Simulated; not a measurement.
Molecular dynamics of BNH5ClO2 (part 1 of 3)

BNH5ClO2, computed with RHF/def2-SVP.

It belongs to a series of runs on one base structure; here: dynamics from the highest image of the converged band.

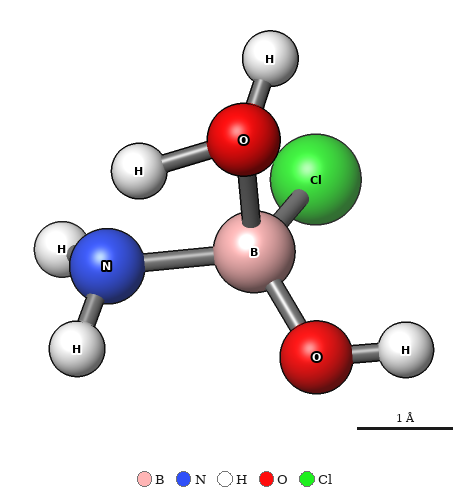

**Figure 1.** The input geometry (ball-and-stick view, seen at a tilt). Bond lengths as drawn: B–Cl 1.87 Å, B–N 1.55 Å, B–O 1.38 to 1.59 Å, H–N 1.00 to 1.01 Å and H–O 0.94 to 1.17 Å.

## Summary

| quantity | value |
| --- | --- |
| outcome | finished |
| mean temperature over the second half | 774 K |
| trajectory | 200 steps, 100 fs |
| ensemble | nve |
| temperature in the input | 100.0 K |
| time step | 0.5 fs |
| potential energy (last step) | −18805.2450 eV |
| mean-field energy (last step) | −18805.2450 eV |
| largest force (length of the vector) (last step) | 3.792 eV/Å |
| hardware | 2 threads of Arm Neoverse V2, 24 GiB of memory available, shared host |
| wall time | 2.9 min (CPU time 5.5 min) |
| peak memory | 0.18 GiB |

So short a trajectory is not equilibrated.

## Input
```yaml
crystal:
  periodic: [false, false, false]
  atoms:
    - { symbol: B, position_ang: [-0.047458, 0.108509, 0.300438] }
    - { symbol: "N", position_ang: [-0.102131, 0.062246, 1.852225] }
    - { symbol: H, position_ang: [-0.828592, -0.498785, 2.258298] }
    - { symbol: H, position_ang: [0.780308, -0.15536, 2.282248] }
    - { symbol: O, position_ang: [1.188754, -0.217491, -0.206769] }
    - { symbol: H, position_ang: [1.245845, -0.181605, -1.147564] }
    - { symbol: Cl, position_ang: [-1.537923, -0.686145, -0.509297] }
    - { symbol: O, position_ang: [-0.328467, 1.673806, 0.338878] }
    - { symbol: H, position_ang: [-1.145607, 1.956558, -0.047545] }
    - { symbol: H, position_ang: [-0.35183, 1.303367, 1.452988] }
basis:
  gaussian: { orbitals: def2-SVP }
hamiltonian:
  xc: hf
md:
  timestep: 0.5
  n_steps: 200
  ensemble: nve
  temperature: 100.0
  initial_velocities: maxwell_boltzmann
  seed: 11504
```

Run as:
```bash
dft run input.yaml --threads 2 --pin off --max-ram 3072MiB --backend cpu --events-out ev --progress --plain --runs-dir out
```

## Log
```
Engine: dft, aarch64-unknown-linux-gnu
Functional definition: HF
  exchange = exact_x
  correlation = 0
1060 factors; integrals over basis functions are off by at most 3.5e-4 eV
mean field evaluation 1: about -18800.4870 eV, gradient 4.4e1 eV
mean field evaluation 2: about -18800.6543 eV, gradient 4.5e1 eV
mean field evaluation 4: about -18804.5744 eV, gradient 3.2e0 eV
mean field evaluation 8: about -18804.6163 eV, gradient 2.0e-1 eV
mean field -18804.61645177 eV, -691.0569083757 hartree, gradient 7.1e-5 eV, S^2 0.000000; 0 other end points of the search recorded, 0 dependent functions left out
the calculation of the forces begins
reference -18804.61645177 eV, -691.0569083757 hartree; 25, 25 occupied and 74, 74 virtual orbitals, 1060 factors
md step     0: t =     0.00 fs  T =   100.0 K  F+E_penalty+E_count = -18804.61645177 eV  E_kin = 0.103408 eV  conserved = -18804.51304377 eV  (36 SCF iters)
these checks for a lower state are left out or cut short: starts, cluster_reference, orbital_swaps, neighbouring_geometries, increment
1060 factors; integrals over basis functions are off by at most 3.5e-4 eV
mean field evaluation 16: about -18804.6151 eV, gradient 1.1e-3 eV
mean field -18804.61506626 eV, -691.0568574592 hartree, gradient 8.1e-5 eV, S^2 0.000000; 0 other end points of the search recorded, 0 dependent functions left out
the calculation of the forces begins
reference -18804.61506626 eV, -691.0568574592 hartree; 25, 25 occupied and 74, 74 virtual orbitals, 1060 factors
md step     1: t =     0.50 fs  T =    98.7 K  F+E_penalty+E_count = -18804.61506626 eV  E_kin = 0.102056 eV  conserved = -18804.51301009 eV  (34 SCF iters)
[... from here on the SCF iterations and repeated set-up lines of each step are left out, up to the last step ...]
md step     2: t =     1.00 fs  T =    95.3 K  F+E_penalty+E_count = -18804.61145687 eV  E_kin = 0.098533 eV  conserved = -18804.51292348 eV  (34 SCF iters)
md step     3: t =     1.50 fs  T =    91.0 K  F+E_penalty+E_count = -18804.60697261 eV  E_kin = 0.094140 eV  conserved = -18804.51283269 eV  (34 SCF iters)
md step     4: t =     2.00 fs  T =    87.3 K  F+E_penalty+E_count = -18804.60302946 eV  E_kin = 0.090244 eV  conserved = -18804.51278499 eV  (26 SCF iters)
md step     5: t =     2.50 fs  T =    84.7 K  F+E_penalty+E_count = -18804.60037239 eV  E_kin = 0.087569 eV  conserved = -18804.51280325 eV  (26 SCF iters)
md step     6: t =     3.00 fs  T =    83.0 K  F+E_penalty+E_count = -18804.59871967 eV  E_kin = 0.085845 eV  conserved = -18804.51287499 eV  (34 SCF iters)
md step     7: t =     3.50 fs  T =    81.2 K  F+E_penalty+E_count = -18804.59695725 eV  E_kin = 0.083999 eV  conserved = -18804.51295854 eV  (34 SCF iters)
md step     8: t =     4.00 fs  T =    78.1 K  F+E_penalty+E_count = -18804.59379307 eV  E_kin = 0.080791 eV  conserved = -18804.51300245 eV  (34 SCF iters)
md step     9: t =     4.50 fs  T =    73.1 K  F+E_penalty+E_count = -18804.58855611 eV  E_kin = 0.075583 eV  conserved = -18804.51297335 eV  (35 SCF iters)
md step    10: t =     5.00 fs  T =    66.6 K  F+E_penalty+E_count = -18804.58169949 eV  E_kin = 0.068819 eV  conserved = -18804.51288017 eV  (35 SCF iters)
md step    11: t =     5.50 fs  T =    59.8 K  F+E_penalty+E_count = -18804.57465415 eV  E_kin = 0.061880 eV  conserved = -18804.51277414 eV  (27 SCF iters)
md step    12: t =     6.00 fs  T =    54.5 K  F+E_penalty+E_count = -18804.56904168 eV  E_kin = 0.056323 eV  conserved = -18804.51271865 eV  (26 SCF iters)
md step    13: t =     6.50 fs  T =    51.2 K  F+E_penalty+E_count = -18804.56571379 eV  E_kin = 0.052969 eV  conserved = -18804.51274485 eV  (27 SCF iters)
md step    14: t =     7.00 fs  T =    49.8 K  F+E_penalty+E_count = -18804.56428097 eV  E_kin = 0.051452 eV  conserved = -18804.51282903 eV  (27 SCF iters)
md step    15: t =     7.50 fs  T =    48.9 K  F+E_penalty+E_count = -18804.56346673 eV  E_kin = 0.050556 eV  conserved = -18804.51291119 eV  (27 SCF iters)
md step    16: t =     8.00 fs  T =    47.5 K  F+E_penalty+E_count = -18804.56201520 eV  E_kin = 0.049078 eV  conserved = -18804.51293751 eV  (27 SCF iters)
md step    17: t =     8.50 fs  T =    45.1 K  F+E_penalty+E_count = -18804.55951838 eV  E_kin = 0.046626 eV  conserved = -18804.51289198 eV  (27 SCF iters)
md step    18: t =     9.00 fs  T =    42.4 K  F+E_penalty+E_count = -18804.55667562 eV  E_kin = 0.043877 eV  conserved = -18804.51279900 eV  (28 SCF iters)
md step    19: t =     9.50 fs  T =    40.8 K  F+E_penalty+E_count = -18804.55492840 eV  E_kin = 0.042225 eV  conserved = -18804.51270366 eV  (26 SCF iters)
md step    20: t =    10.00 fs  T =    41.7 K  F+E_penalty+E_count = -18804.55576309 eV  E_kin = 0.043117 eV  conserved = -18804.51264604 eV  (26 SCF iters)
md step    21: t =    10.50 fs  T =    45.9 K  F+E_penalty+E_count = -18804.56008546 eV  E_kin = 0.047444 eV  conserved = -18804.51264102 eV  (35 SCF iters)
md step    22: t =    11.00 fs  T =    53.5 K  F+E_penalty+E_count = -18804.56798974 eV  E_kin = 0.055320 eV  conserved = -18804.51266953 eV  (34 SCF iters)
md step    23: t =    11.50 fs  T =    64.2 K  F+E_penalty+E_count = -18804.57906216 eV  E_kin = 0.066378 eV  conserved = -18804.51268428 eV  (37 SCF iters)
md step    24: t =    12.00 fs  T =    77.8 K  F+E_penalty+E_count = -18804.59312310 eV  E_kin = 0.080493 eV  conserved = -18804.51263057 eV  (34 SCF iters)
md step    25: t =    12.50 fs  T =    95.3 K  F+E_penalty+E_count = -18804.61107529 eV  E_kin = 0.098599 eV  conserved = -18804.51247645 eV  (35 SCF iters)
md step    26: t =    13.00 fs  T =   119.1 K  F+E_penalty+E_count = -18804.63539506 eV  E_kin = 0.123157 eV  conserved = -18804.51223759 eV  (35 SCF iters)
md step    27: t =    13.50 fs  T =   152.7 K  F+E_penalty+E_count = -18804.66991022 eV  E_kin = 0.157932 eV  conserved = -18804.51197807 eV  (34 SCF iters)
md step    28: t =    14.00 fs  T =   200.2 K  F+E_penalty+E_count = -18804.71886271 eV  E_kin = 0.207074 eV  conserved = -18804.51178887 eV  (34 SCF iters)
md step    29: t =    14.50 fs  T =   264.8 K  F+E_penalty+E_count = -18804.78558605 eV  E_kin = 0.273815 eV  conserved = -18804.51177151 eV  (33 SCF iters)
md step    30: t =    15.00 fs  T =   347.2 K  F+E_penalty+E_count = -18804.87108081 eV  E_kin = 0.359037 eV  conserved = -18804.51204341 eV  (33 SCF iters)
md step    31: t =    15.50 fs  T =   444.5 K  F+E_penalty+E_count = -18804.97243782 eV  E_kin = 0.459698 eV  conserved = -18804.51273968 eV  (33 SCF iters)
md step    32: t =    16.00 fs  T =   548.5 K  F+E_penalty+E_count = -18805.08115339 eV  E_kin = 0.567239 eV  conserved = -18804.51391431 eV  (33 SCF iters)
md step    33: t =    16.50 fs  T =   645.5 K  F+E_penalty+E_count = -18805.18280073 eV  E_kin = 0.667528 eV  conserved = -18804.51527291 eV  (33 SCF iters)
md step    34: t =    17.00 fs  T =   721.2 K  F+E_penalty+E_count = -18805.26168182 eV  E_kin = 0.745743 eV  conserved = -18804.51593856 eV  (33 SCF iters)
md step    35: t =    17.50 fs  T =   771.8 K  F+E_penalty+E_count = -18805.31301106 eV  E_kin = 0.798102 eV  conserved = -18804.51490902 eV  (36 SCF iters)
md step    36: t =    18.00 fs  T =   814.8 K  F+E_penalty+E_count = -18805.35516943 eV  E_kin = 0.842586 eV  conserved = -18804.51258323 eV  (35 SCF iters)
md step    37: t =    18.50 fs  T =   880.3 K  F+E_penalty+E_count = -18805.42177727 eV  E_kin = 0.910304 eV  conserved = -18804.51147330 eV  (35 SCF iters)
md step    38: t =    19.00 fs  T =   980.5 K  F+E_penalty+E_count = -18805.52732945 eV  E_kin = 1.013885 eV  conserved = -18804.51344458 eV  (35 SCF iters)
md step    39: t =    19.50 fs  T =  1089.7 K  F+E_penalty+E_count = -18805.64367986 eV  E_kin = 1.126827 eV  conserved = -18804.51685287 eV  (35 SCF iters)
md step    40: t =    20.00 fs  T =  1164.1 K  F+E_penalty+E_count = -18805.72248735 eV  E_kin = 1.203728 eV  conserved = -18804.51875979 eV  (35 SCF iters)
md step    41: t =    20.50 fs  T =  1177.2 K  F+E_penalty+E_count = -18805.73556613 eV  E_kin = 1.217284 eV  conserved = -18804.51828247 eV  (35 SCF iters)
md step    42: t =    21.00 fs  T =  1133.9 K  F+E_penalty+E_count = -18805.68894597 eV  E_kin = 1.172525 eV  conserved = -18804.51642088 eV  (35 SCF iters)
md step    43: t =    21.50 fs  T =  1059.6 K  F+E_penalty+E_count = -18805.61004764 eV  E_kin = 1.095660 eV  conserved = -18804.51438763 eV  (35 SCF iters)
md step    44: t =    22.00 fs  T =   983.7 K  F+E_penalty+E_count = -18805.53004603 eV  E_kin = 1.017212 eV  conserved = -18804.51283411 eV  (35 SCF iters)
md step    45: t =    22.50 fs  T =   929.9 K  F+E_penalty+E_count = -18805.47350295 eV  E_kin = 0.961584 eV  conserved = -18804.51191873 eV  (37 SCF iters)
md step    46: t =    23.00 fs  T =   912.6 K  F+E_penalty+E_count = -18805.45528117 eV  E_kin = 0.943701 eV  conserved = -18804.51158005 eV  (35 SCF iters)
md step    47: t =    23.50 fs  T =   937.3 K  F+E_penalty+E_count = -18805.48102476 eV  E_kin = 0.969284 eV  conserved = -18804.51174116 eV  (35 SCF iters)
md step    48: t =    24.00 fs  T =  1001.6 K  F+E_penalty+E_count = -18805.54814056 eV  E_kin = 1.035732 eV  conserved = -18804.51240904 eV  (35 SCF iters)
md step    49: t =    24.50 fs  T =  1094.8 K  F+E_penalty+E_count = -18805.64576801 eV  E_kin = 1.132096 eV  conserved = -18804.51367216 eV  (35 SCF iters)
md step    50: t =    25.00 fs  T =  1197.4 K  F+E_penalty+E_count = -18805.75382255 eV  E_kin = 1.238237 eV  conserved = -18804.51558531 eV  (35 SCF iters)
md step    51: t =    25.50 fs  T =  1281.4 K  F+E_penalty+E_count = -18805.84300608 eV  E_kin = 1.325108 eV  conserved = -18804.51789761 eV  (35 SCF iters)
md step    52: t =    26.00 fs  T =  1315.5 K  F+E_penalty+E_count = -18805.87994103 eV  E_kin = 1.360282 eV  conserved = -18804.51965902 eV  (35 SCF iters)
md step    53: t =    26.50 fs  T =  1279.9 K  F+E_penalty+E_count = -18805.84270887 eV  E_kin = 1.323542 eV  conserved = -18804.51916727 eV  (35 SCF iters)
md step    54: t =    27.00 fs  T =  1189.5 K  F+E_penalty+E_count = -18805.74546317 eV  E_kin = 1.230080 eV  conserved = -18804.51538289 eV  (35 SCF iters)
md step    55: t =    27.50 fs  T =  1101.4 K  F+E_penalty+E_count = -18805.64954544 eV  E_kin = 1.138921 eV  conserved = -18804.51062416 eV  (33 SCF iters)
md step    56: t =    28.00 fs  T =  1079.6 K  F+E_penalty+E_count = -18805.62611516 eV  E_kin = 1.116351 eV  conserved = -18804.50976384 eV  (33 SCF iters)
md step    57: t =    28.50 fs  T =  1135.3 K  F+E_penalty+E_count = -18805.68779184 eV  E_kin = 1.173974 eV  conserved = -18804.51381771 eV  (34 SCF iters)
md step    58: t =    29.00 fs  T =  1215.1 K  F+E_penalty+E_count = -18805.77481594 eV  E_kin = 1.256471 eV  conserved = -18804.51834454 eV  (33 SCF iters)
md step    59: t =    29.50 fs  T =  1253.6 K  F+E_penalty+E_count = -18805.81614459 eV  E_kin = 1.296364 eV  conserved = -18804.51978086 eV  (33 SCF iters)
md step    60: t =    30.00 fs  T =  1223.2 K  F+E_penalty+E_count = -18805.78323943 eV  E_kin = 1.264848 eV  conserved = -18804.51839191 eV  (35 SCF iters)
md step    61: t =    30.50 fs  T =  1136.5 K  F+E_penalty+E_count = -18805.69116832 eV  E_kin = 1.175219 eV  conserved = -18804.51594917 eV  (36 SCF iters)
md step    62: t =    31.00 fs  T =  1025.6 K  F+E_penalty+E_count = -18805.57424627 eV  E_kin = 1.060553 eV  conserved = -18804.51369310 eV  (35 SCF iters)
md step    63: t =    31.50 fs  T =   923.0 K  F+E_penalty+E_count = -18805.46650601 eV  E_kin = 0.954430 eV  conserved = -18804.51207579 eV  (33 SCF iters)
md step    64: t =    32.00 fs  T =   853.1 K  F+E_penalty+E_count = -18805.39332146 eV  E_kin = 0.882164 eV  conserved = -18804.51115772 eV  (35 SCF iters)
md step    65: t =    32.50 fs  T =   830.2 K  F+E_penalty+E_count = -18805.36939273 eV  E_kin = 0.858466 eV  conserved = -18804.51092665 eV  (35 SCF iters)
md step    66: t =    33.00 fs  T =   857.7 K  F+E_penalty+E_count = -18805.39839411 eV  E_kin = 0.886969 eV  conserved = -18804.51142557 eV  (34 SCF iters)
md step    67: t =    33.50 fs  T =   927.9 K  F+E_penalty+E_count = -18805.47223468 eV  E_kin = 0.959488 eV  conserved = -18804.51274687 eV  (41 SCF iters)
md step    68: t =    34.00 fs  T =  1020.3 K  F+E_penalty+E_count = -18805.57002485 eV  E_kin = 1.055118 eV  conserved = -18804.51490720 eV  (34 SCF iters)
md step    69: t =    34.50 fs  T =  1103.6 K  F+E_penalty+E_count = -18805.65877486 eV  E_kin = 1.141216 eV  conserved = -18804.51755853 eV  (34 SCF iters)
md step    70: t =    35.00 fs  T =  1141.7 K  F+E_penalty+E_count = -18805.70020517 eV  E_kin = 1.180631 eV  conserved = -18804.51957394 eV  (34 SCF iters)
md step    71: t =    35.50 fs  T =  1112.0 K  F+E_penalty+E_count = -18805.66901724 eV  E_kin = 1.149948 eV  conserved = -18804.51906902 eV  (33 SCF iters)
md step    72: t =    36.00 fs  T =  1029.7 K  F+E_penalty+E_count = -18805.57983762 eV  E_kin = 1.064741 eV  conserved = -18804.51509703 eV  (34 SCF iters)
md step    73: t =    36.50 fs  T =   953.4 K  F+E_penalty+E_count = -18805.49633632 eV  E_kin = 0.985858 eV  conserved = -18804.51047793 eV  (34 SCF iters)
md step    74: t =    37.00 fs  T =   944.4 K  F+E_penalty+E_count = -18805.48685672 eV  E_kin = 0.976613 eV  conserved = -18804.51024385 eV  (34 SCF iters)
md step    75: t =    37.50 fs  T =  1005.6 K  F+E_penalty+E_count = -18805.55455603 eV  E_kin = 1.039866 eV  conserved = -18804.51469047 eV  (33 SCF iters)
md step    76: t =    38.00 fs  T =  1077.8 K  F+E_penalty+E_count = -18805.63346111 eV  E_kin = 1.114529 eV  conserved = -18804.51893187 eV  (34 SCF iters)
md step    77: t =    38.50 fs  T =  1098.7 K  F+E_penalty+E_count = -18805.65598625 eV  E_kin = 1.136159 eV  conserved = -18804.51982755 eV  (33 SCF iters)
md step    78: t =    39.00 fs  T =  1047.6 K  F+E_penalty+E_count = -18805.60142615 eV  E_kin = 1.083323 eV  conserved = -18804.51810307 eV  (34 SCF iters)
md step    79: t =    39.50 fs  T =   942.6 K  F+E_penalty+E_count = -18805.49027596 eV  E_kin = 0.974680 eV  conserved = -18804.51559625 eV  (37 SCF iters)
md step    80: t =    40.00 fs  T =   817.0 K  F+E_penalty+E_count = -18805.35831368 eV  E_kin = 0.844891 eV  conserved = -18804.51342272 eV  (36 SCF iters)
md step    81: t =    40.50 fs  T =   702.7 K  F+E_penalty+E_count = -18805.23861276 eV  E_kin = 0.726689 eV  conserved = -18804.51192365 eV  (38 SCF iters)
md step    82: t =    41.00 fs  T =   622.5 K  F+E_penalty+E_count = -18805.15480667 eV  E_kin = 0.643694 eV  conserved = -18804.51111294 eV  (38 SCF iters)
md step    83: t =    41.50 fs  T =   588.8 K  F+E_penalty+E_count = -18805.11987466 eV  E_kin = 0.608901 eV  conserved = -18804.51097406 eV  (38 SCF iters)
md step    84: t =    42.00 fs  T =   603.9 K  F+E_penalty+E_count = -18805.13599239 eV  E_kin = 0.624446 eV  conserved = -18804.51154634 eV  (38 SCF iters)
md step    85: t =    42.50 fs  T =   658.6 K  F+E_penalty+E_count = -18805.19394927 eV  E_kin = 0.681056 eV  conserved = -18804.51289279 eV  (38 SCF iters)
md step    86: t =    43.00 fs  T =   732.8 K  F+E_penalty+E_count = -18805.27268550 eV  E_kin = 0.757737 eV  conserved = -18804.51494806 eV  (38 SCF iters)
```
